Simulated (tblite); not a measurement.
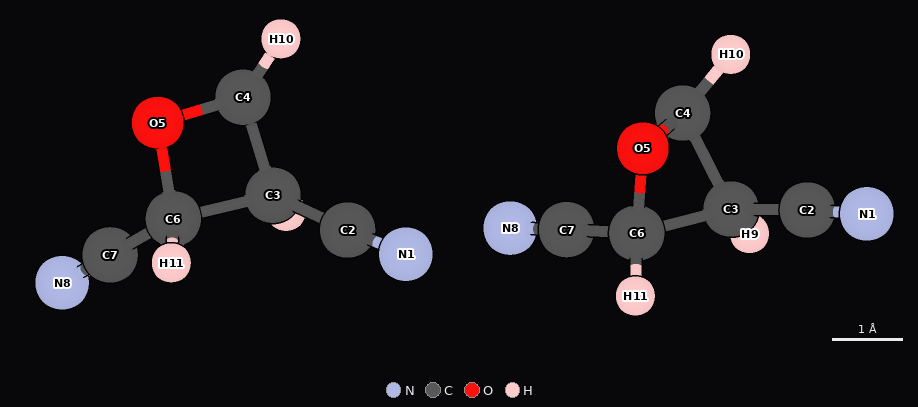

Two geometries of C₅H₃N₂O (multiplicity 2), drawn at one scale. One is the start of a relaxation, the other its converged end. Style: ball-and-stick. Shown at a tilt.

These are results of GFN2-xTB geometry optimisation, gas phase (tblite), not measurements. 

Question: Which geometry has the lower energy?

Answer: The left one is the relaxed one. The largest move after the best rigid fit is that of N8, 0.80 Å. Largest moves by element: N 0.80 Å, O 0.67 Å, H 0.57 Å, C 0.42 Å. Some distances before and after: C3–C6 1.500 → 1.557 Å, C2–C3 1.479 → 1.440 Å, C3–C4 1.541 → 1.503 Å, C7–N8 1.174 → 1.142 Å. Bond angles that change, for instance: C3–C4–H10 114.0° → 131.5°, C3–C4–O5 84.3° → 95.1°, C4–O5–C6 85.2° → 91.5°. Among other motions, torsion angles change about O5–C6 by about 40°, C3–C6 by about 40°, C3–C4 by about 20°. The energy falls by 31.1 kcal/mol in 56 geometry steps. Cost: 0.34 s on 1 thread of Intel(R) Xeon(R) Processor @ 2.70GHz (shared host).
